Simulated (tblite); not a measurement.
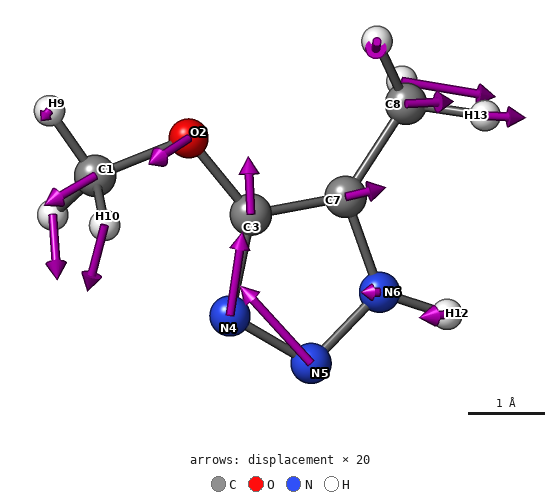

A relaxation of C₄H₇N₃O. The starting structure is drawn; purple arrows show the displacements, magnified 20 times. The two geometries are superimposed by the best rigid fit.

A ball-and-stick model, seen at a tilt.

Level of theory: GFN2-xTB geometry optimisation, gas phase (tblite). 

What did the optimiser do to the structure, and how much energy did it gain?

Answer. An N atom moves most after the best rigid fit: 0.070 Å. By element the largest moves are N 0.070 Å, H 0.065 Å, C 0.043 Å, O 0.042 Å. Among the contacts that change: N–N 1.327 → 1.284 Å, C–C 1.367 → 1.390 Å, C–N 1.365 → 1.346 Å, C–O 1.361 → 1.345 Å. Bond angles that change, for instance: O–C–C 122.4° → 126.5°, H–C–H 107.1° → 110.4°, C–O–C 111.7° → 114.3°. The energy falls by 3.04 kcal/mol in 29 geometry steps. Cost: 0.15 s on 1 thread of Arm Neoverse V1, on a shared host.
